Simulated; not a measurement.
## Two runs on MgAl₂C₂

System: MgAl₂C₂ (Immm, 5 atoms in the cell).
Method of run A: DFT PBE, scalar-relativistic, plane waves, PAW, spin-polarised.

The structure was made by swapping elements on the sites of another compound; it need not be a known phase. Text and figures count atoms from 1; the logs count them from 0 in places.

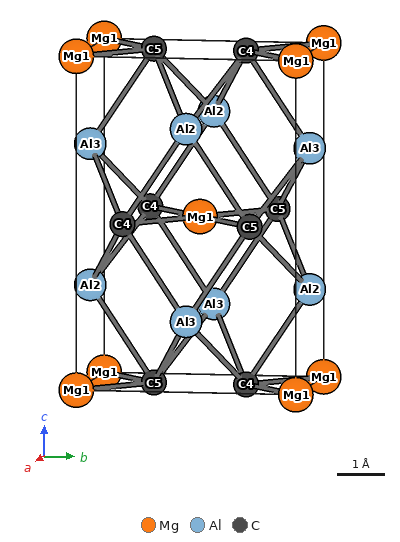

**Figure 1.** The structure as given in the input (ball-and-stick view of the cell 2 times as large as that of the calculation, set on its symmetry axes, seen slightly off an axis; atoms are numbered from 1 in the order of the input). An atom can appear more than once, as a periodic image.

Input file, run A:
```yaml
crystal:
  lattice:
    - [-1.6878196518, 2.3954536688, 3.6102670725]
    - [1.6878196518, -2.3954536688, 3.6102670725]
    - [1.6878196518, 2.3954536688, -3.6102670725]
  atoms:
    - { symbol: Mg, position: [0.0, 0.0, 0.0] }
    - { symbol: Al, position: [0.28855, 0.78855, 0.5] }
    - { symbol: Al, position: [0.71145, 0.21145, 0.5] }
    - { symbol: C, position: [0.7102, 0.5, 0.2102], spin: 1.0 }
    - { symbol: C, position: [0.2898, 0.5, 0.7898], spin: 1.0 }
basis:
  ecutwfc: 420
kpoints:
  mp_grid: { grid: [6, 6, 6] }
hamiltonian:
  xc: pbe
scf:
  occupations: { method: gaussian, width: 0.1 }
  lower_state_search: "off"
output:
  forces: true
  stress: true
  eigenvalues: true
  populations: true
magnetization:
  spin_polarized: true
```

Command:
```bash
dft run input.yaml --threads 1 --pin off --max-ram 2560MiB --backend cpu --events-out ev --progress --plain --runs-dir out
```

Hardware: 1 thread of Arm Neoverse V2, 24 GiB of memory available, shared host.

Output, shortened to warnings, some set-up lines, iterations and results (run A):
```
WARN: the starting moments were not kept: the SCF closed with an absolute magnetisation of 3.3e-6 μB, where they sum to 2 μB in size (2 sites). That is at most 0.1 of that sum. Measured as dr2_m measures the in/out step, that magnetisation stands 9.1e-13 eV from none, at or under the dr2_threshold of 1.0e-7 eV: it is no larger than a step whose dr2_m would equal this threshold. The system may …
Basis set: ecut = 420 eV, 1137 PW (Γ), exchange–correlation on 64×64×64 points (8 copies of the dense FFT grid, shifted against one another)
Symmetry: 8 space group operations
k-points: 46 of 216
Initial density: superposition of atomic densities (chi_scale 0.1, normalization cell, long waves kept (reshape's long-wave potential 0.01 eV rms))
[...]
SCF iter   1: F=—  HF=-3496.126934 eV  |F-HF|=—  |Δ(HF+E_count)|=         —  Δρ=5.05e-2 (↑3.02e-2 ↓5.05e-2)  dr2=3.57e0  dr2_m=3.91e-1  M=0.306 μB ∫|m|=0.490 μB  β_m=0.30  …
SCF iter   2: F=—  HF=-3495.806169 eV  |F-HF|=—  |Δ(HF+E_count)|=   3.21e-1  Δρ=3.51e-2 (↑2.40e-2 ↓3.51e-2)  dr2=1.73e0  dr2_m=2.33e-1  M=0.222 μB ∫|m|=0.373 μB  β_m=0.30  …
SCF iter   3: F=—  HF=-3495.425112 eV  |F-HF|=—  |Δ(HF+E_count)|=   3.81e-1  Δρ=2.05e-2 (↑2.05e-2 ↓1.42e-2)  dr2=1.80e-1  dr2_m=1.35e-1  M=0.171 μB ∫|m|=0.307 μB  β_m=0.30  …
SCF iter   4: F=—  HF=-3495.417535 eV  |F-HF|=—  |Δ(HF+E_count)|=   7.58e-3  Δρ=1.26e-2 (↑1.26e-2 ↓1.18e-2)  dr2=1.35e-2  dr2_m=7.73e-2  M=0.137 μB ∫|m|=0.250 μB  β_m=0.30  …
SCF iter   5: F=—  HF=-3495.446333 eV  |F-HF|=—  |Δ(HF+E_count)|=   2.88e-2  Δρ=9.56e-3 (↑9.24e-3 ↓9.56e-3)  dr2=4.34e-3  dr2_m=4.60e-2  M=0.111 μB ∫|m|=0.203 μB  β_m=0.30  …
[... 5 lines ...]
SCF iter  11: F=—  HF=-3495.495778 eV  |F-HF|=—  |Δ(HF+E_count)|=   5.09e-6  Δρ=2.14e-5 (↑2.14e-5 ↓1.36e-5)  dr2=3.35e-7  dr2_m=1.10e-7  M=-0.000 μB ∫|m|=0.001 μB  β_m=0.88  …
SCF iter  12: F=-3495.495778 eV  HF=-3495.495778 eV  |F-HF|=1.28e-8  |Δ(HF+E_count)|=   2.22e-7  Δρ=3.97e-6 (↑3.60e-6 ↓3.97e-6)  dr2=4.68e-9  dr2_m=6.96e-9  M=-0.000 μB …
SCF iter  13: F=-3495.495778 eV  HF=-3495.495778 eV  |F-HF|=1.51e-10  |Δ(HF+E_count)|=   2.22e-8  Δρ=6.50e-7 (↑6.50e-7 ↓4.98e-7)  dr2=2.38e-10  dr2_m=1.33e-10  M=0.000 μB …
SCF iter  14: F=-3495.495778 eV  HF=-3495.495778 eV  |F-HF|=2.73e-12  |Δ(HF+E_count)|=  4.02e-10  Δρ=1.23e-7 (↑1.23e-7 ↓9.80e-8)  dr2=9.09e-12  dr2_m=3.62e-12  M=0.000 μB …
SCF 1 converged in 14 iterations: F = -3495.495778 eV  dr2 = 9.09e-12
SCF converged after 14 iterations
Magnetization: 0.0000 μB (12.0000 up, 12.0000 down)
Absolute magnetization: 0.0000 μB (∫|ρ↑−ρ↓|, with the PAW one-centre terms)
Spin contamination: 0.0000 ħ² per cell (⟨S²⟩ above its minimum at these occupations)
Per-site moments (μB) at R_I (Å): [(7.639121803145025e-8, 0.9015181103738906), (1.4240303299560146e-7, 1.026615080882448), (1.4240303296716376e-7, 1.026615080882448), (-1.860853159555273e-7, 0.8308151959499043), (-1.860853159756828e-7, 0.8308151959499043)]
Free energy (F): -3495.495778 eV
Harris-Foulkes:  -3495.495778 eV  (|F-HF|=2.73e-12)
Internal energy: -3495.488890 eV  (E = F + TS)
E sigma→0 (E₀):  -3495.492334 eV
Entropy (-TS):   -0.006888 eV (-1.378 meV/atom)
Fermi energy:    9.873034 eV
--- Per-component energies (eV) ---
  E_band       = -261.349617
  E_kinetic    = 290.123553
  E_local      = -1858.658131  (includes V_loc(G=0)·N_el)
  E_nonlocal   = 169.088614
  E_hartree    = 697.011581
  E_xc         = -204.224234
  E_vxc        = -214.125540  (∫ρ·V_xc dr)
  E_paw        = -1421.068958  (= ΣΔE_a)
  E_vpaw       = -41.801249  (= ΣTr[D̂ρ^β])
  E_aug_tail   = 0.000002  (compensation charges beyond the density's cutoff)
  E_ewald      = -1167.761317
  E_smearing   = -0.006888  (= −TS)
  E_closure    = 0.000000  (closes the sum)
  Σ components = -3495.495778   (vs F -3495.495778, Δ=0.00e0)
--- Forces (eV/Å), atoms counted from 1 ---
  atom   1  Mg     0.00000000     0.00000000     0.00000000
  atom   2  Al     0.00000000     0.00000000     1.05545351
  atom   3  Al     0.00000000     0.00000000    -1.05545351
  atom   4  C      0.00000000    -2.01433212     0.00000000
  atom   5  C      0.00000000     2.01433212     0.00000000
  max |Σ_I F_I| component: 0.00e0 eV/Å
--- Stress (GPa, compression-positive) ---
       -1.256150       0.000000       0.000000
        0.000000      -7.102880       0.000000
        0.000000       0.000000       2.986749
  P = ⅓ Tr σ = -1.7908 GPa (-17.908 kbar)
--- Löwdin populations: 5 sites ---
  site symbol       q [e]    m [muB]
     0     Mg      8.3874     0.0000
     1     Al      2.7403     0.0000
     2     Al      2.7403     0.0000
     3      C      4.9247    -0.0000
     4      C      4.9247    -0.0000
  spilling = 0.011777 (of n_electrons = 24.000000)
```

The input of run B differs as follows (lines with − go, lines with + come):
```diff
-    - { symbol: C, position: [0.7102, 0.5, 0.2102], spin: 1.0 }
-    - { symbol: C, position: [0.2898, 0.5, 0.7898], spin: 1.0 }
+    - { symbol: C, position: [0.7102, 0.5, 0.2102] }
+    - { symbol: C, position: [0.2898, 0.5, 0.7898] }
-  populations: true
-magnetization:
-  spin_polarized: true
```

Predict how the results change.

The energy is the same within 0.01 meV per atom. The SCF takes 6 iterations against 14. On the same kind of shared host run B took about 0.28 times as long. The two runs start from different initial densities, which also moves the count.

Output, shortened to warnings, some set-up lines, iterations and results (run B):
```
Basis set: ecut = 420 eV, 1137 PW (Γ), exchange–correlation on 64×64×64 points (8 copies of the dense FFT grid, shifted against one another)
Symmetry: 8 space group operations
k-points: 46 of 216
Initial density: superposition of atomic densities (neutral atoms: chi_scale 0, normalization atom), corrected by the library's trained network
[...]
SCF iter   1: F=—  HF=-3495.500555 eV  |F-HF|=—  |Δ(HF+E_count)|=         —  Δρ=6.42e-3  dr2=1.82e-2  ethr=1.77e-3  ⟨swp⟩=5.6  Hψ=4299  notcnv=0
SCF iter   2: F=—  HF=-3495.497443 eV  |F-HF|=—  |Δ(HF+E_count)|=   3.11e-3  Δρ=3.53e-3  dr2=6.01e-3  ethr=7.60e-5  ⟨swp⟩=1.0  Hψ=1150  notcnv=0
SCF iter   3: F=—  HF=-3495.495923 eV  |F-HF|=—  |Δ(HF+E_count)|=   1.52e-3  Δρ=6.20e-4  dr2=2.54e-4  ethr=2.50e-5  ⟨swp⟩=2.8  Hψ=1205  notcnv=0
SCF iter   4: F=—  HF=-3495.495791 eV  |F-HF|=—  |Δ(HF+E_count)|=   1.32e-4  Δρ=2.28e-4  dr2=4.77e-5  ethr=1.06e-6  ⟨swp⟩=2.7  Hψ=1221  notcnv=0
SCF iter   5: F=—  HF=-3495.495779 eV  |F-HF|=—  |Δ(HF+E_count)|=   1.16e-5  Δρ=6.95e-5  dr2=2.37e-6  ethr=1.99e-7  ⟨swp⟩=2.4  Hψ=1081  notcnv=0
SCF iter   6: F=-3495.495778 eV  HF=-3495.495778 eV  |F-HF|=1.70e-8  |Δ(HF+E_count)|=   1.14e-6  Δρ=1.06e-5  dr2=5.90e-8  ethr=4.17e-10  ⟨swp⟩=5.3  Hψ=4042  notcnv=0
SCF 1 converged in 6 iterations: F = -3495.495778 eV  dr2 = 5.90e-8
SCF converged after 6 iterations
Free energy (F): -3495.495778 eV
Harris-Foulkes:  -3495.495778 eV  (|F-HF|=1.70e-8)
Internal energy: -3495.488890 eV  (E = F + TS)
E sigma→0 (E₀):  -3495.492334 eV
Entropy (-TS):   -0.006888 eV (-1.378 meV/atom)
Fermi energy:    9.873058 eV
--- Per-component energies (eV) ---
  E_band       = -261.354755
  E_kinetic    = 290.122762
  E_local      = -1858.660246  (includes V_loc(G=0)·N_el)
  E_nonlocal   = 169.088957
  E_hartree    = 697.013590
  E_xc         = -204.223984
  E_vxc        = -214.125223  (∫ρ·V_xc dr)
  E_paw        = -1421.068654  (= ΣΔE_a)
  E_vpaw       = -41.801359  (= ΣTr[D̂ρ^β])
  E_aug_tail   = 0.000002  (compensation charges beyond the density's cutoff)
  E_ewald      = -1167.761317
  E_smearing   = -0.006888  (= −TS)
  E_closure    = -0.000000  (closes the sum)
  Σ components = -3495.495778   (vs F -3495.495778, Δ=0.00e0)
--- Forces (eV/Å), atoms counted from 1 ---
  atom   1  Mg     0.00000000     0.00000000     0.00000000
  atom   2  Al     0.00000000     0.00000000     1.05543079
  atom   3  Al     0.00000000     0.00000000    -1.05543079
  atom   4  C      0.00000000    -2.01426883     0.00000000
  atom   5  C      0.00000000     2.01426883     0.00000000
  max |Σ_I F_I| component: 2.22e-16 eV/Å
--- Stress (GPa, compression-positive) ---
       -1.256196       0.000000       0.000000
        0.000000      -7.102853       0.000000
        0.000000       0.000000       2.986817
  P = ⅓ Tr σ = -1.7907 GPa (-17.907 kbar)
```

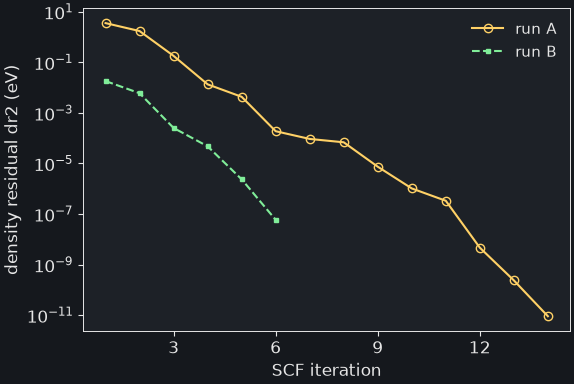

**Figure 2.** Convergence of the two runs: density residual dr2 against the SCF iteration. Run A takes 14 iterations in all, and run B takes 6.

The two runs side by side:

```tsv
quantity	run A	run B
outcome	converged	converged
free energy per atom (eV)	−699.0992	−699.0992
energy per atom, smearing taken to zero (eV)	−699.0985	−699.0985
gap on the mesh (eV)	0.00	0.00
net moment of the cell (μB)	0.00	–
absolute moment of the cell (μB)	0.00	–
pressure (GPa)	−1.79	−1.79
largest force (eV/Å)	2.014	2.014
SCF iterations	14	6
irreducible k-points	46	46
plane waves at Γ	1137	1137
wall time (shared host)	8.3 s	2.3 s
```

For run A: Warnings: some starting moments were not kept.
